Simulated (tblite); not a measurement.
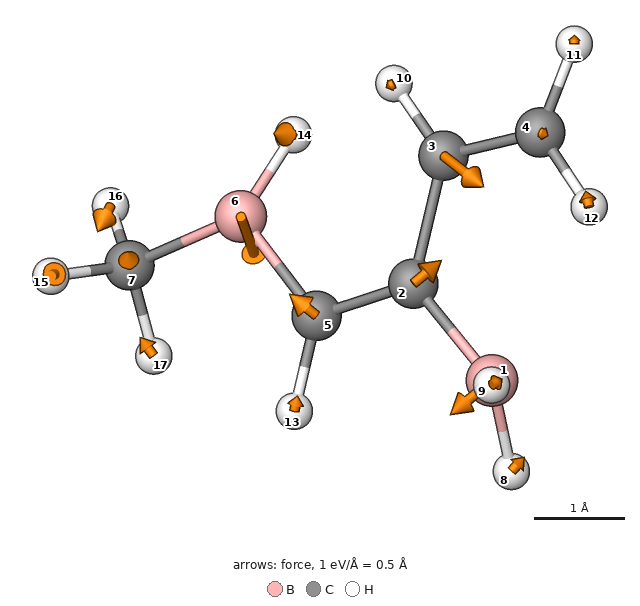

Starting geometry of C5H10B2 with the computed forces as orange arrows. A ball-and-stick model, seen from a free direction.

All numbers below come from tblite, GFN2-xTB geometry optimisation, gas phase. 

### Is this structure relaxed? If not, where do the atoms go?

It isn't relaxed: the largest force vector, on B6, is 2.21 eV/Å. The final displacements have little in common with the starting forces (cosine between the two patterns 0.15). H14 moves most after the best rigid fit: 2.07 Å. Largest moves by element: H 2.07 Å, B 0.54 Å, C 0.48 Å. Near-neighbour distances that change, for instance: B6–C7 1.595 → 1.576 Å, B6–H14 1.192 → 1.175 Å, C7–H15 1.108 → 1.090 Å, C2–C5 1.348 → 1.363 Å. Bond angles that change, for instance: C2–C5–B6 119.1° → 129.2°, C2–C3–C4 115.2° → 125.0°, C2–C3–H10 124.6° → 115.4°. Among other motions, groups turn about B1–C2 by about 25°. After 269 geometry steps the energy has fallen by 66.5 kJ/mol.

Timing: the GFN2-xTB geometry optimisation behind this (17 atoms in its input) needed 1.2 s of wall time on one thread of Arm Neoverse V2, with a peak memory of 0.18 GiB. The host was shared, so the time is rough.
